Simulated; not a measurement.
## A single-molecule junction: (CH2)3 chain with thiolate ends, between Au (111) faces with adatoms

Where do the molecule's levels lie against the Fermi level, and what passes?

Program: an electronic-structure code. Level of theory: DFT PBE, plane waves, PAW; relaxation of a junction, electrodes held but for their tips, in the first sound run; inputs show where later runs differ. Results are calculated unless marked as measured.

## Step 1: The starting structure

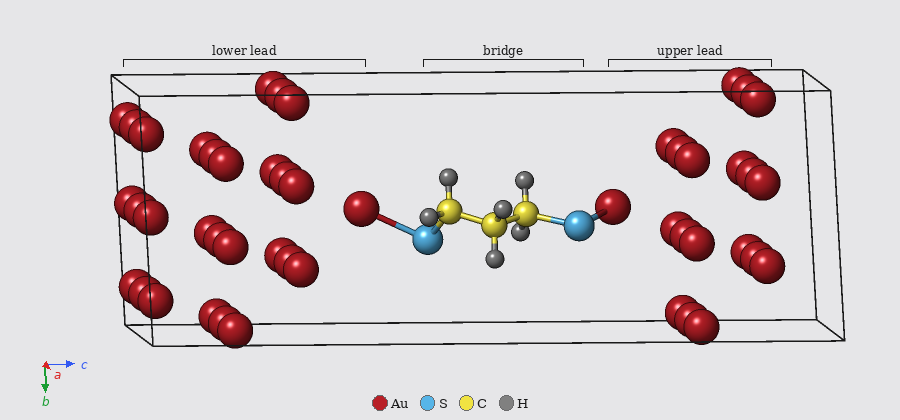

The starting structure, seen from the side, with the c axis across the page (gold red, sulfur blue, carbon yellow, hydrogen grey).

The cell holds 58 atoms: 47 Au, 2 S, 3 C and 6 H. Its edges and angles: a = 8.825 Å, b = 8.825 Å, c = 22.121 Å, α = 90.0°, β = 90.0°, γ = 60.0°. Electrodes: Au (111) 3x3 face with an adatom; the apex atoms were set 8.046 Å apart; the free molecule is SCCCS. Regions: lower lead, 28 atoms (28 Au); bridge, 11 atoms (2 S, 3 C and 6 H); upper lead, 19 atoms (19 Au). The structure is stacked along c, and the current runs across the ab planes.

## Step 2: Relaxing the junction

The bridge and the electrodes' tips relax, while 45 atoms stay at the lead's spacing, so that the ends still repeat as a lead.

Input file input.yaml:

```yaml
crystal:
  lattice:
    - [8.8246926292, 0.0, 0.0]
    - [4.4123463146, 7.6424079975, 0.0]
    - [0.0, 0.0, 22.1205849733]
  atoms:
    - { symbol: Au, position: [0.833333333, 0.833333333, 0.0] }
    - { symbol: Au, position: [0.833333333, 0.166666667, 0.0] }
    - { symbol: Au, position: [0.833333333, 0.5, 0.0] }
    - { symbol: Au, position: [0.166666667, 0.833333333, 0.0] }
    - { symbol: Au, position: [0.166666667, 0.166666667, 0.0] }
    - { symbol: Au, position: [0.166666667, 0.5, 0.0] }
    - { symbol: Au, position: [0.5, 0.833333333, 0.0] }
    - { symbol: Au, position: [0.5, 0.166666667, 0.0] }
    - { symbol: Au, position: [0.5, 0.5, 0.0] }
    - { symbol: Au, position: [0.944444444, 0.944444444, 0.108576564] }
    - { symbol: Au, position: [0.944444444, 0.277777778, 0.108576564] }
    - { symbol: Au, position: [0.944444444, 0.611111111, 0.108576564] }
    - { symbol: Au, position: [0.277777778, 0.944444444, 0.108576564] }
    - { symbol: Au, position: [0.277777778, 0.277777778, 0.108576564] }
    - { symbol: Au, position: [0.277777778, 0.611111111, 0.108576564] }
    - { symbol: Au, position: [0.611111111, 0.944444444, 0.108576564] }
    - { symbol: Au, position: [0.611111111, 0.277777778, 0.108576564] }
    - { symbol: Au, position: [0.611111111, 0.611111111, 0.108576564] }
    - { symbol: Au, position: [0.055555556, 0.055555556, 0.217153129] }
    - { symbol: Au, position: [0.055555556, 0.388888889, 0.217153129] }
    - { symbol: Au, position: [0.055555556, 0.722222222, 0.217153129] }
    - { symbol: Au, position: [0.388888889, 0.055555556, 0.217153129] }
    - { symbol: Au, position: [0.388888889, 0.388888889, 0.217153129] }
    - { symbol: Au, position: [0.388888889, 0.722222222, 0.217153129] }
    - { symbol: Au, position: [0.722222222, 0.055555556, 0.217153129] }
    - { symbol: Au, position: [0.722222222, 0.388888889, 0.217153129] }
    - { symbol: Au, position: [0.722222222, 0.722222222, 0.217153129] }
    - { symbol: Au, position: [0.5, 0.5, 0.318129334] }
    - { symbol: S, position: [0.45962291, 0.627614169, 0.413114398] }
    - { symbol: C, position: [0.685133943, 0.497360803, 0.438089648] }
    - { symbol: C, position: [0.716823718, 0.55073213, 0.500480426] }
    - { symbol: C, position: [0.620914761, 0.515410522, 0.551133961] }
    - { symbol: S, position: [0.685307294, 0.55860117, 0.624306778] }
    - { symbol: H, position: [0.720918907, 0.359329408, 0.437937187] }
    - { symbol: H, position: [0.767905647, 0.513244741, 0.404769377] }
    - { symbol: H, position: [0.680162616, 0.689343073, 0.500094312] }
    - { symbol: H, position: [0.8583229, 0.475752967, 0.508953263] }
    - { symbol: H, position: [0.479039006, 0.598753962, 0.546993856] }
    - { symbol: H, position: [0.652011949, 0.378793587, 0.550363646] }
    - { symbol: Au, position: [0.5, 0.5, 0.681870666] }
    - { symbol: Au, position: [0.277777778, 0.277777778, 0.782846871] }
    - { symbol: Au, position: [0.277777778, 0.611111111, 0.782846871] }
    - { symbol: Au, position: [0.277777778, 0.944444444, 0.782846871] }
    - { symbol: Au, position: [0.611111111, 0.277777778, 0.782846871] }
    - { symbol: Au, position: [0.611111111, 0.611111111, 0.782846871] }
    - { symbol: Au, position: [0.611111111, 0.944444444, 0.782846871] }
    - { symbol: Au, position: [0.944444444, 0.277777778, 0.782846871] }
    - { symbol: Au, position: [0.944444444, 0.611111111, 0.782846871] }
    - { symbol: Au, position: [0.944444444, 0.944444444, 0.782846871] }
    - { symbol: Au, position: [0.388888889, 0.388888889, 0.891423436] }
    - { symbol: Au, position: [0.388888889, 0.722222222, 0.891423436] }
    - { symbol: Au, position: [0.388888889, 0.055555556, 0.891423436] }
    - { symbol: Au, position: [0.722222222, 0.388888889, 0.891423436] }
    - { symbol: Au, position: [0.722222222, 0.722222222, 0.891423436] }
    - { symbol: Au, position: [0.722222222, 0.055555556, 0.891423436] }
    - { symbol: Au, position: [0.055555556, 0.388888889, 0.891423436] }
    - { symbol: Au, position: [0.055555556, 0.722222222, 0.891423436] }
    - { symbol: Au, position: [0.055555556, 0.055555556, 0.891423436] }
kpoints:
  mp_grid: { grid: [2, 2, 1] }
scf:
  occupations: { method: fermi_dirac, width: 0.1 }
hamiltonian:
  xc: pbe
relax:
  constraints:
    - { sites: [0, 1, 2, 3, 4, 5, 6, 7, 8, 9, 10, 11, 12, 13, 14, 15, 16, 17, 18, 19, 20, 21, 22, 23, 24, 25, 26, 40, 41, 42, 43, 44, 45, 46, 47, 48, 49, 50, 51, 52, 53, 54, 55, 56, 57] }
  f_tol: 0.05
  max_steps: 35
```

The run is started by

```sh
$ dft run input.yaml --threads 4 --pin off --max-ram 16384MiB --backend cpu --events-out ev --progress --plain --runs-dir out
```

Numbers of over 12 decimals in the logs are rounded to 6 here.

What it wrote:

```text
Engine: dft, aarch64-unknown-linux-gnu
Pseudopotentials: kind: paw
Pseudopotential: Au, paw, valence charge 19, recommended cutoff 420 eV (normal), Au.paw
Pseudopotential: S, paw, valence charge 6, recommended cutoff 420 eV (normal), S.paw
Pseudopotential: C, paw, valence charge 4, recommended cutoff 420 eV (normal), C.paw
Pseudopotential: H, paw, valence charge 1, recommended cutoff 420 eV (normal), H.paw
Functional definition: PBE
  parameter kappa = 0.804
  parameter beta = 0.066725
  exchange = pbe_x(kappa = kappa, mu = beta*pi^2/3)
  correlation = pbe_c(beta = beta)
Crystal: 58 atoms, lattice volume = 1491.854 Å³
Basis set: ecut = 420 eV, 29131 PW (Γ), exchange–correlation on 120×120×300 points (8 copies of the dense FFT grid, shifted against one another)
Bands: 554, of which v1, the nominal top of the filled ones, is band 462 counted from 1 (461 counted from 0)
Symmetry: 1 space group operations
Space group: P1 (ITA 1), of the structure as read, at distance tolerance 1.1e-4 Å
k-points: 4
Non-local potential: Au, projectors of the file, l = 0: 3, l = 1: 2, l = 2: 2, l = 3: 1
Non-local potential: S, projectors of the file, l = 0: 2, l = 1: 2, l = 2: 2
Non-local potential: C, projectors of the file, l = 0: 2, l = 1: 2, l = 2: 1
Non-local potential: H, projectors of the file, l = 0: 2, l = 1: 1
PAW form: soft (Blöchl's): semilocal exchange-correlation on the pseudo side does not see the compensation charge
PAW one-centre angular grid: Au, 590 points (default); XC on 64 Gauss nodes
PAW one-centre angular grid: S, 110 points (default); XC on 64 Gauss nodes
PAW one-centre angular grid: C, 110 points (default); XC on 64 Gauss nodes
PAW one-centre angular grid: H, 110 points (default); XC on 64 Gauss nodes
Initial density: superposition of atomic densities (neutral atoms: chi_scale 0, normalization atom), corrected by the library's trained network
Initial wavefunctions: pseudopotential atomic-orbital guess
Functional: x = pbe(κ = 0.804, μ = 0.219515), c = pbe(β = 0.066725)
SCF iter   1: F=—  HF=-620663.746371 eV  |F-HF|=—  |Δ(HF+E_count)|=         —  Δρ=4.90e-3  dr2=6.69e0  ethr=1.77e-3  ⟨swp⟩=6.0  Hψ=8363  notcnv=0  defer=125
preconditioner: auto → LDOS  [metal: Δε(μ)=0.036 eV  Ē_g=8.883 eV  σ=0.100 eV  W_gap=0.09  n_scr=412 (ndim 8)  ℏωp=22.5 eV  f_vac=0.340  D(μ)=34.03/eV (n_scr^D=212)  β→1.0]
SCF iter   2: F=—  HF=-620663.470275 eV  |F-HF|=—  |Δ(HF+E_count)|=   2.76e-1  Δρ=5.46e-3  dr2=1.97e0  ethr=7.25e-4  ⟨swp⟩=2.0  Hψ=2589  notcnv=0  defer=252
SCF iter   3: F=—  HF=-620663.378505 eV  |F-HF|=—  |Δ(HF+E_count)|=   9.18e-2  Δρ=1.25e-3  dr2=3.13e-1  ethr=2.13e-4  ⟨swp⟩=1.2  Hψ=2553  notcnv=0  defer=244
SCF iter   4: F=—  HF=-620663.366593 eV  |F-HF|=—  |Δ(HF+E_count)|=   1.19e-2  Δρ=7.03e-4  dr2=2.64e-2  ethr=3.39e-5  ⟨swp⟩=2.0  Hψ=2774  notcnv=0  defer=244
SCF iter   5: F=—  HF=-620663.365265 eV  |F-HF|=—  |Δ(HF+E_count)|=   1.33e-3  Δρ=4.06e-4  dr2=1.19e-2  ethr=2.86e-6  ⟨swp⟩=2.0  Hψ=3184  notcnv=0  defer=243
SCF iter   6: F=—  HF=-620663.364415 eV  |F-HF|=—  |Δ(HF+E_count)|=   8.49e-4  Δρ=1.44e-4  dr2=8.42e-4  ethr=1.29e-6  ⟨swp⟩=2.0  Hψ=3150  notcnv=0  defer=243
SCF iter   7: F=—  HF=-620663.364284 eV  |F-HF|=—  |Δ(HF+E_count)|=   1.31e-4  Δρ=3.70e-5  dr2=6.25e-5  ethr=9.13e-8  ⟨swp⟩=2.0  Hψ=3057  notcnv=0  defer=243
SCF iter   8: F=-620663.364271 eV  HF=-620663.364276 eV  |F-HF|=5.24e-6  |Δ(HF+E_count)|=   7.94e-6  Δρ=1.32e-5  dr2=6.44e-6  ethr=6.77e-9  ⟨swp⟩=4.0  Hψ=6821  notcnv=0
SCF 1 converged in 8 iterations: F = -620663.364271 eV  dr2 = 6.44e-6
  greatest PAW one-centre occupation: 1.000 electrons in one spin orbital (limit 2), on the Au atom at site 22 (counted from 0), in its partial waves of l = 0
relax step   1: F+E_penalty+E_count = -620663.36427091 eV  Δ(F+E_penalty+E_count) = +0.000e0 eV  max|allowed force component| = 7.321e-1 eV/Å  Δτ_max = 0.0000 Å  (8 SCF iters, dr2 threshold 6.25e-5 eV, accepted)
Initial density: handed on by an earlier stage of this run
Initial wavefunctions: those handed on with the density
iter 1 solved again at ethr=5.87e-5 eV; its pass at ethr=3.10e-3 eV (dr2=5.41e-1 eV) is discarded
SCF iter   1: F=—  HF=-620663.592618 eV  |F-HF|=—  |Δ(HF+E_count)|=         —  Δρ=7.00e-3  dr2=4.71e-1  ethr=5.87e-5  ⟨swp⟩=2.0  Hψ=9536  notcnv=0  defer=153
preconditioner: auto → LDOS  [metal: Δε(μ)=0.103 eV  Ē_g=8.996 eV  σ=0.100 eV  W_gap=0.25  n_scr=412 (ndim 8)  ℏωp=22.5 eV  f_vac=0.342  D(μ)=31.81/eV (n_scr^D=186)  β→1.0]
SCF iter   2: F=—  HF=-620663.546837 eV  |F-HF|=—  |Δ(HF+E_count)|=   4.58e-2  Δρ=2.85e-3  dr2=1.85e-1  ethr=5.10e-5  ⟨swp⟩=3.0  Hψ=3916  notcnv=0  defer=153
SCF iter   3: F=—  HF=-620663.494060 eV  |F-HF|=—  |Δ(HF+E_count)|=   5.28e-2  Δρ=9.55e-4  dr2=1.91e-2  ethr=2.00e-5  ⟨swp⟩=3.0  Hψ=3719  notcnv=0  defer=153
SCF iter   4: F=—  HF=-620663.490699 eV  |F-HF|=—  |Δ(HF+E_count)|=   3.36e-3  Δρ=2.02e-4  dr2=1.15e-3  ethr=2.07e-6  ⟨swp⟩=2.0  Hψ=3510  notcnv=0  defer=183
SCF iter   5: F=—  HF=-620663.490580 eV  |F-HF|=—  |Δ(HF+E_count)|=   1.19e-4  Δρ=6.46e-5  dr2=1.59e-4  ethr=1.25e-7  ⟨swp⟩=2.8  Hψ=3634  notcnv=0  defer=183
SCF iter   6: F=-620663.490544 eV  HF=-620663.490555 eV  |F-HF|=1.11e-5  |Δ(HF+E_count)|=   2.45e-5  Δρ=2.44e-5  dr2=1.46e-5  ethr=3.63e-9  ⟨swp⟩=3.0  Hψ=8781  notcnv=0
SCF 2 converged in 6 iterations: F = -620663.490544 eV  dr2 = 1.46e-5
relax step   2: F+E_penalty+E_count = -620663.49054436 eV  Δ(F+E_penalty+E_count) = -1.263e-1 eV  max|allowed force component| = 1.071e0 eV/Å  Δτ_max = 0.1930 Å  (6 SCF iters, dr2 threshold 3.35e-5 eV, accepted)
SCF iter   1: F=—  HF=-620663.705923 eV  |F-HF|=—  |Δ(HF+E_count)|=         —  Δρ=7.70e-3  dr2=4.61e-1  ethr=4.65e-4  ⟨swp⟩=6.8  Hψ=6289  notcnv=0  defer=196
preconditioner: auto → LDOS  [metal: Δε(μ)=0.107 eV  Ē_g=8.994 eV  σ=0.100 eV  W_gap=0.25  n_scr=412 (ndim 8)  ℏωp=22.5 eV  f_vac=0.342  D(μ)=31.94/eV (n_scr^D=186)  β→1.0]
SCF iter   2: F=—  HF=-620663.643798 eV  |F-HF|=—  |Δ(HF+E_count)|=   6.21e-2  Δρ=2.61e-3  dr2=1.49e-1  ethr=4.99e-5  ⟨swp⟩=3.0  Hψ=3790  notcnv=0  defer=231
SCF iter   3: F=—  HF=-620663.601378 eV  |F-HF|=—  |Δ(HF+E_count)|=   4.24e-2  Δρ=9.03e-4  dr2=1.56e-2  ethr=1.62e-5  ⟨swp⟩=3.0  Hψ=3897  notcnv=0  defer=231
SCF iter   4: F=—  HF=-620663.598651 eV  |F-HF|=—  |Δ(HF+E_count)|=   2.73e-3  Δρ=1.40e-4  dr2=3.40e-4  ethr=1.69e-6  ⟨swp⟩=3.0  Hψ=3913  notcnv=0  defer=218
SCF iter   5: F=-620663.598580 eV  HF=-620663.598606 eV  |F-HF|=2.65e-5  |Δ(HF+E_count)|=   4.44e-5  Δρ=3.29e-5  dr2=3.64e-5  ethr=7.77e-9  ⟨swp⟩=3.0  Hψ=8331  notcnv=0
SCF 3 converged in 5 iterations: F = -620663.598580 eV  dr2 = 3.64e-5
[...]
SCF converged after 3 iterations
Free energy (F): -620663.697365 eV
Harris-Foulkes:  -620663.697365 eV  (|F-HF|=9.31e-10)
Internal energy: -620662.669293 eV  (E = F + TS)
E sigma→0 (E₀):  -620663.183329 eV
Entropy (-TS):   -1.028072 eV (-17.725 meV/atom)
Fermi energy:    9.173629 eV
--- Per-component energies (eV) ---
  E_band       = -19561.835420
  E_kinetic    = 28951.313824
  E_local      = -751376.618537  (includes V_loc(G=0)·N_el)
  E_nonlocal   = 3643.902605
  E_hartree    = 364785.118526
  E_xc         = -11076.110964
  E_vxc        = -13312.559200  (∫ρ·V_xc dr)
  E_paw        = -457722.098932  (= ΣΔE_a)
  E_vpaw       = -17038.166716  (= ΣTr[D̂ρ^β])
  E_aug_tail   = 0.057376  (compensation charges beyond the density's cutoff)
  E_ewald      = 202131.766807
  E_smearing   = -1.028072  (= −TS)
  E_closure    = 0.000000  (closes the sum)
  Σ components = -620663.697365   (vs F -620663.697365, Δ=0.00e0)
--- Forces (eV/Å), atoms counted from 1 ---
  atom   1  Au    -0.01446320     0.00765180    -0.00883565
  atom   2  Au     0.00122977     0.00305821     0.00270194
  atom   3  Au     0.00640174    -0.00423606     0.00518848
  atom   4  Au     0.00874344     0.00580360    -0.00346801
  atom   5  Au     0.00080395     0.00643734     0.00914129
  atom   6  Au    -0.00764923    -0.01102198    -0.00361866
  atom   7  Au     0.00722192     0.00798643     0.00326915
  atom   8  Au     0.00021672    -0.00866990     0.00071127
  atom   9  Au     0.00524101    -0.00183651     0.01133470
  atom  10  Au    -0.00815997    -0.00411397    -0.23548076
  atom  11  Au    -0.05648258     0.03384846    -0.18586628
  atom  12  Au    -0.01042140     0.01108938    -0.22994181
  atom  13  Au     0.00516178    -0.06557356    -0.17453455
  atom  14  Au     0.06736054     0.03349091    -0.16290456
  atom  15  Au     0.00060730    -0.00259775    -0.31386239
  atom  16  Au    -0.00030345    -0.00976319    -0.21227143
  atom  17  Au    -0.00515504    -0.00114118    -0.31009183
  atom  18  Au     0.00749479     0.00754330    -0.32724419
  atom  19  Au    -0.00608629     0.01419122     0.10288916
  atom  20  Au    -0.02941999    -0.00787596     0.08123187
  atom  21  Au    -0.07279517     0.05133919     0.13350647
  atom  22  Au    -0.01278305    -0.00938117     0.07284983
  atom  23  Au    -0.31347909    -0.16995230     0.03529724
  atom  24  Au     0.02265657     0.27238533     0.12010943
  atom  25  Au     0.01139413    -0.10909694     0.12821835
  atom  26  Au     0.24888701    -0.10352466     0.16778528
  atom  27  Au     0.09910311     0.05093713     0.11468441
  atom  28  Au     0.00238138    -0.00299200     0.00927179
  atom  29  S      0.00473457    -0.00337900    -0.00529943
  atom  30  C     -0.00113950    -0.02529866    -0.00370639
  atom  31  C      0.03025371     0.00009150    -0.01201651
  atom  32  C     -0.04855209    -0.01026161     0.01584931
  atom  33  S     -0.01648660    -0.00718070     0.00373616
  atom  34  H      0.02063355     0.02871525    -0.00077078
  atom  35  H     -0.01686686     0.00263106     0.00859405
  atom  36  H     -0.02162147    -0.02800529     0.00374388
  atom  37  H     -0.02505312     0.02156997    -0.00361445
  atom  38  H      0.04430154    -0.02632092     0.01233045
  atom  39  H      0.01673460     0.04431057    -0.01711908
  atom  40  Au     0.00936084     0.00027816    -0.00788555
[...]
atom  47  Au     0.12640617    -0.06956656    -0.11240824
  atom  48  Au    -0.02615877     0.00308822    -0.09475680
  atom  49  Au    -0.00520974     0.01570278    -0.06867288
  atom  50  Au     0.00816657     0.01491478     0.32702682
  atom  51  Au    -0.01208133    -0.00975029     0.30720131
  atom  52  Au    -0.02106510     0.00979380     0.22283042
  atom  53  Au    -0.00957435     0.00309348     0.29603406
  atom  54  Au    -0.05506318    -0.04547328     0.16616007
  atom  55  Au     0.01655093     0.07274258     0.15478272
  atom  56  Au    -0.00259309    -0.00967537     0.22841513
  atom  57  Au     0.05795926    -0.02708502     0.18516667
  atom  58  Au     0.00344319     0.00184144     0.22785249
  max |Σ_I F_I| component: 5.07e-5 eV/Å
--- Relaxed structure (23 steps of the walk, 23 accepted, 0 SCFs on fresh bases) ---
  F+E_penalty+E_count = -620663.69736526 eV   max|allowed force component| = 4.855e-2 eV/Å
  atoms:
    - { symbol: Au, position: [0.833333333, 0.833333, 0.0] }
    - { symbol: Au, position: [0.833333, 0.166667, 0.0] }
    - { symbol: Au, position: [0.833333, 0.500000, 0.0] }
    - { symbol: Au, position: [0.166667, 0.833333, 0.0] }
    - { symbol: Au, position: [0.166667, 0.166667, 0.0] }
    - { symbol: Au, position: [0.166667, 0.500000, 0.0] }
    - { symbol: Au, position: [0.500000, 0.833333, 0.0] }
    - { symbol: Au, position: [0.500000, 0.166667, 0.0] }
    - { symbol: Au, position: [0.500000, 0.500000, 0.0] }
    - { symbol: Au, position: [0.944444444, 0.944444, 0.108577] }
    - { symbol: Au, position: [0.944444, 0.277777778, 0.108577] }
    - { symbol: Au, position: [0.944444, 0.611111111, 0.108577] }
    - { symbol: Au, position: [0.277778, 0.944444, 0.108577] }
    - { symbol: Au, position: [0.277778, 0.277777778, 0.108577] }
    - { symbol: Au, position: [0.277778, 0.611111111, 0.108577] }
    - { symbol: Au, position: [0.611111, 0.944444, 0.108577] }
    - { symbol: Au, position: [0.611111, 0.277777778, 0.108577] }
    - { symbol: Au, position: [0.611111111, 0.611111111, 0.108577] }
    - { symbol: Au, position: [0.055555556, 0.055556, 0.217153129] }
    - { symbol: Au, position: [0.055556, 0.388889, 0.217153129] }
    - { symbol: Au, position: [0.055556, 0.722222222, 0.217153129] }
    - { symbol: Au, position: [0.388889, 0.055556, 0.217153129] }
    - { symbol: Au, position: [0.388889, 0.388889, 0.217153129] }
    - { symbol: Au, position: [0.388889, 0.722222222, 0.217153129] }
    - { symbol: Au, position: [0.722222222, 0.055556, 0.217153129] }
    - { symbol: Au, position: [0.722222, 0.388889, 0.217153129] }
    - { symbol: Au, position: [0.722222, 0.722222222, 0.217153129] }
    - { symbol: Au, position: [0.491516, 0.498700, 0.314869] }
    - { symbol: S, position: [0.509633, 0.496408, 0.416876] }
    - { symbol: C, position: [0.722919, 0.304157, 0.435492] }
    - { symbol: C, position: [0.782567, 0.334848, 0.496820] }
    - { symbol: C, position: [0.654443, 0.357046, 0.547440] }
    - { symbol: S, position: [0.672265, 0.488654, 0.607583] }
    - { symbol: H, position: [0.707150, 0.188139, 0.436073] }
    - { symbol: H, position: [0.818037, 0.285623, 0.400260] }
    - { symbol: H, position: [0.794044, 0.453332, 0.493754] }
    - { symbol: H, position: [0.914106, 0.225317, 0.507267] }
    - { symbol: H, position: [0.519120, 0.426666, 0.530356] }
    - { symbol: H, position: [0.680826, 0.229994, 0.565409] }
    - { symbol: Au, position: [0.498904, 0.499866, 0.685552] }
    - { symbol: Au, position: [0.277778, 0.277777778, 0.782846871] }
    - { symbol: Au, position: [0.277778, 0.611111111, 0.782846871] }
    - { symbol: Au, position: [0.277778, 0.944444, 0.782846871] }
    - { symbol: Au, position: [0.611111, 0.277777778, 0.782846871] }
    - { symbol: Au, position: [0.611111111, 0.611111111, 0.782846871] }
    - { symbol: Au, position: [0.611111, 0.944444, 0.782846871] }
    - { symbol: Au, position: [0.944444, 0.277777778, 0.782846871] }
    - { symbol: Au, position: [0.944444, 0.611111111, 0.782846871] }
    - { symbol: Au, position: [0.944444444, 0.944444, 0.782846871] }
    - { symbol: Au, position: [0.388889, 0.388889, 0.891423436] }
    - { symbol: Au, position: [0.388889, 0.722222222, 0.891423436] }
    - { symbol: Au, position: [0.388889, 0.055556, 0.891423436] }
    - { symbol: Au, position: [0.722222, 0.388889, 0.891423436] }
    - { symbol: Au, position: [0.722222, 0.722222222, 0.891423436] }
    - { symbol: Au, position: [0.722222222, 0.055556, 0.891423436] }
    - { symbol: Au, position: [0.055556, 0.388889, 0.891423436] }
    - { symbol: Au, position: [0.055556, 0.722222222, 0.891423436] }
    - { symbol: Au, position: [0.055555556, 0.055556, 0.891423436] }
```

Run time: 28 min. Hardware: 4 threads of Arm Neoverse V1, shared host; peak memory 11 GiB; 1.8 h of CPU time.

This run has no spin polarisation although its electron count is odd.

(Continued in part 2 of 3.)

[Logs are printed without paths, hosts, clocks, repeated set-up lines and the standing remarks that a program may print on its own settings, such as how far it seeks lower states.]

[Hosts, paths, dates, database ids (printed as entryN), source tags and the programs' standing remarks are cut or masked in the printed files.]
